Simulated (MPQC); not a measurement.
**One shape, several levels: AlNH3 (SMILES [NH2][AlH])**

We compute a comparison of 5 runs (UHF/STO-3G, ROHF/pcseg-0, UHF/3-21G, UHF/def2-SVP, UPBE0/def2-SVP) of AlNH3. 

The calculation is run with MPQC 2.3.1.

1 further run of the same task is left out (set aside as unsound or not needed).

## (1) The structure to begin with

AlNH3: 5 atoms, total charge 0, spin state doublet. SMILES: `[NH2][AlH]`. Geometry: relaxed at PBE0-D4/def2-TZVP. This is one conformer, not always the lowest.

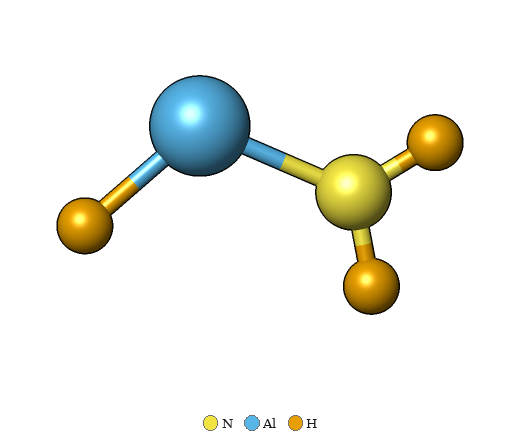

The structure, seen from a chosen angle (nitrogen yellow, aluminium blue, hydrogen amber).

## (2) Energy and gradient at UHF/STO-3G (run 1)

Input file run.in:

```
% AlH3N
molecule<Molecule>: (
  symmetry = c1
  unit = angstrom
  { atoms geometry } = {
    N  [ -0.116600 -0.660800 0.175100 ]
    Al [ 0.836600 0.833900 0.120800 ]
    H  [ 0.148500 -1.505300 0.655500 ]
    H  [ -1.010300 -0.782800 -0.277400 ]
    H  [ 0.191800 2.041400 -0.715400 ]
  }
)
basis<GaussianBasisSet>: (
  name = "STO-3G"
  molecule = $:molecule
  basisdir = "."
  puream = yes
)
mpqc: (
  checkpoint = no
  savestate = no
  restart = no
  do_energy = yes
  do_gradient = yes
  optimize = no
  mole<UHF>: (
    molecule = $:molecule
    basis = $:basis
    total_charge = 0
    multiplicity = 2
    memory = 1000000000
    print_evals = yes
    print_npa = yes
    maxiter = 120
    value_accuracy = 1e-08
    guess_wavefunction<UHF>: (
      molecule = $:molecule
      total_charge = 0
      multiplicity = 2
      memory = 1000000000
      value_accuracy = 1e-3
      basis<GaussianBasisSet>: (
        name = "STO-3G"
        molecule = $:molecule
      )
    )
  )
)
```

The basis set STO-3G is read from a file made from the Basis Set Exchange's data (not shown).

The run is started by

```sh
$ mpqc run.in > run.out
```

Standard output:

```text
MPQC: Massively Parallel Quantum Chemistry
[...]
      USCF::init: total charge = 0
[...]
      iter     1 energy = -293.8762011258 delta = 4.84739e-01
[...]
  <S^2>      = 0.756016
  total scf energy = -294.4437420489
[...]
Value of the MolecularEnergy: -294.4437420489
  Gradient of the MolecularEnergy:
      1   -0.0159932009
      2   -0.0374918525
      3    0.0057901047
      4    0.0182122302
      5   -0.0124748145
      6    0.0151101018
      7   -0.0001261962
      8    0.0102771353
      9   -0.0041125752
     10    0.0092119603
     11    0.0061700399
     12    0.0027339193
[...]
      symmetry = c1
[...]
      nbasis = 17
[...]
    nalpha = 12
    nbeta = 11
[...]
```

Run time: 0.18 s. Hardware: 1 thread of Arm Neoverse V1, shared host.

## (3) A single-point energy at ROHF/pcseg-0 (run 2)

Input file mol.in:

```
% emacs should use -*- KeyVal -*- mode
molecule<Molecule>: (
  symmetry = c1
  unit = bohr
  { atoms geometry } = {
    N  [ -0.22034207    -1.24873102     0.33089104 ]
    Al [ 1.58094488     1.57584262     0.22827892 ]
    H  [ 0.28062433    -2.84460474     1.23871547 ]
    H  [ -1.90919030    -1.47927761    -0.52421003 ]
    H  [ 0.36244947     3.85768691    -1.35191007 ]
  }
)
basis<GaussianBasisSet>: (
  name = "pcseg-0"
  molecule = $:molecule
  basisdir = "."
  puream = yes
)
mpqc: (
  checkpoint = no
  savestate = no
  restart = no
  do_energy = yes
  do_gradient = no
  optimize = no
  mole<HSOSHF>: (
    molecule = $:molecule
    basis = $:basis
    total_charge = 0
    multiplicity = 2
    memory = 1000000000
    print_evals = yes
    print_npa = yes
    maxiter = 60
    guess_wavefunction<HSOSHF>: (
      molecule = $:molecule
      total_charge = 0
      multiplicity = 2
      memory = 1000000000
      value_accuracy = 1e-3
      basis<GaussianBasisSet>: (
        name = "STO-3G"
        molecule = $:molecule
      )
    )
  )
)
```

The basis set pcseg-0 is read from a file made from the Basis Set Exchange's data (not shown).

The run is started by

```sh
$ mpqc mol.in > mol.out
```

Standard output:

```text
MPQC: Massively Parallel Quantum Chemistry
[...]
      HSOSSCF::init: total charge = 0
[...]
      iter     1 energy = -293.8761022350 delta = 4.84739e-01
[...]
  LUMO is    13   A =   0.089052
  total scf energy = -297.6429821006
Value of the MolecularEnergy: -297.6429821006
[...]
      symmetry = c1
[...]
      nbasis = 28
[...]
```

Run time: 0.3 s. Hardware: 1 thread of Arm Neoverse V1, shared host.

Runs 3 to 4 aren't shown in full; the table further down has their settings and results.

## (4) Energy and gradient at UPBE0/def2-SVP (run 5)

Input file job.in:

```
% AlH3N
molecule<Molecule>: (
   symmetry = c1
   unit = bohr
   { atoms geometry } = {
      N  [ -0.22034207  -1.24873102   0.33089104 ]
      Al [ 1.58094488   1.57584262   0.22827892 ]
      H  [ 0.28062433  -2.84460474   1.23871547 ]
      H  [ -1.90919030  -1.47927761  -0.52421003 ]
      H  [ 0.36244947   3.85768691  -1.35191007 ]
   }
)
basis<GaussianBasisSet>: (
   name = "def2-SVP"
   molecule = $:molecule
   basisdir = "."
   puream = yes
)
mpqc: (
   checkpoint = no
   savestate = no
   restart = no
   do_energy = yes
   do_gradient = yes
   optimize = no
   mole<UKS>: (
      molecule = $:molecule
      basis = $:basis
      total_charge = 0
      multiplicity = 2
      memory = 1000000000
      print_evals = yes
      print_npa = yes
      maxiter = 120
      value_accuracy = 1e-08
      functional<SumDenFunctional>: (
         a0 = 0.25
         coefs = [ 0.75 1 ]
         funcs: [ <PBEXFunctional>: () <PBECFunctional>: () ]
      )
      integrator<RadialAngularIntegrator>: ( grid = xfine )
      guess_wavefunction<UHF>: (
         molecule = $:molecule
         total_charge = 0
         multiplicity = 2
         memory = 1000000000
         value_accuracy = 1e-3
         basis<GaussianBasisSet>: (
            name = "3-21G"
            molecule = $:molecule
         )
      )
   )
)
```

The basis set def2-SVP is read from a file made from the Basis Set Exchange's data (not shown).

The run is started by

```sh
$ mpqc job.in > job.out
```

Standard output:

```text
MPQC: Massively Parallel Quantum Chemistry
[...]
      USCF::init: total charge = 0
[...]
      iter     1 energy = -295.4424399052 delta = 2.57373e-01
[...]
  Integrated electron density error = -0.000487808825
  iter     1 energy = -298.6177884484 delta = 1.66409e-01
  Integrated electron density error = -0.000466206525
  iter     2 energy = -298.6614794183 delta = 1.49103e-02
[...]
  Integrated electron density error = 0.000000606335
  iter    20 energy = -298.6634058767 delta = 6.71838e-08
  Integrated electron density error = 0.000000606336
  iter    21 energy = -298.6634058942 delta = 2.60519e-08
  Integrated electron density error = 0.000000606336
  iter    22 energy = -298.6634058942 delta = 1.30607e-08
[...]
  <S^2>      = 0.752614
  total scf energy = -298.6634058942
[...]
  Integrated electron density error = 0.000000603483
  Total Gradient:
[...]
Value of the MolecularEnergy: -298.6634058942
  Gradient of the MolecularEnergy:
      1   -0.0027675864
      2   -0.0040978871
      3    0.0000795032
      4   -0.0018627695
      5   -0.0018386991
      6   -0.0003324613
      7   -0.0012838578
      8    0.0055686866
      9   -0.0029121821
     10    0.0055919349
     11    0.0011300363
     12    0.0026868532
[...]
        symmetry = c1
[...]
        nbasis = 47
[...]
      nalpha = 12
      nbeta = 11
[...]
```

Run time: 36 s. Hardware: 1 thread of Arm Neoverse V1, shared host; peak memory 0.12 GiB.

## (5) All runs side by side

```
run           level      task  SCF convergence threshold  energy (Eh)   ⟨S²⟩  largest force (eV/Å)  wall time
  1      UHF/STO-3G  gradient                      1e-08  -294.443742  0.756                 2.117     0.18 s
  2    ROHF/pcseg-0    energy                          –  -297.642982      –                     –      0.3 s
  3       UHF/3-21G  gradient                      1e-08  -296.472434  0.755                 0.454     0.52 s
  4    UHF/def2-SVP  gradient                      1e-08  -297.987350  0.754                 0.292        3 s
  5  UPBE0/def2-SVP  gradient                      1e-08  -298.663406  0.753                 0.330       36 s
```

## (6) Results

| quantity | value |
| --- | --- |
| run 5: total energy | -298.66341 Eh |
| run 5: ⟨S²⟩ | 0.753 |
| run 5: largest force on an atom | 0.330 eV/Å |

**Reading.** In run 1 the basis is minimal, so the values are rough. All runs together took 40 s, the longest 36 s.
